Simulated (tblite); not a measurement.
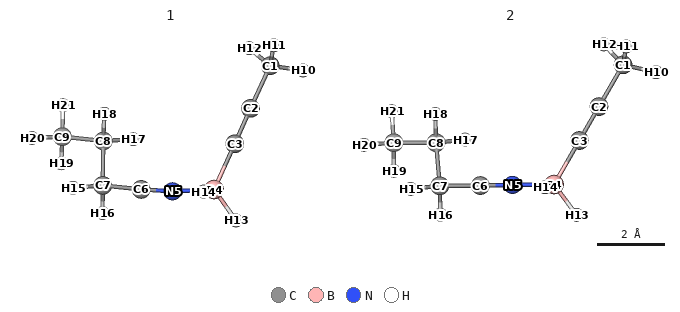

Two geometries of C₇H₁₂BN, drawn at one scale. One is the start of a relaxation, the other its converged end. Style: ball-and-stick. Shown at a tilt.

These are results of tblite 0.8.0, GFN2-xTB geometry optimisation, gas phase, not measurements. 

**Which geometry has the lower energy?**

Structure 1 is the relaxed one. The energy falls by 3.76 kcal/mol in 83 geometry steps. The atom that moves furthest after the best rigid fit is H12 (0.51 Å). By element the largest moves are H 0.51 Å, C 0.46 Å, N 0.22 Å, B 0.18 Å. Some distances before and after: C6–C7 1.462 → 1.434 Å, C1–H12 1.117 → 1.092 Å, B4–H13 1.173 → 1.194 Å, C7–H15 1.113 → 1.094 Å. Among the angles between lasting bonds that change: C3–B4–N5 110.0° → 103.8°, B4–N5–C6 178.8° → 174.4°, C3–B4–H14 108.6° → 113.0°. The run took 1.1 s on 1 thread of AMD EPYC 7R43 64-Core Processor, on a shared host.
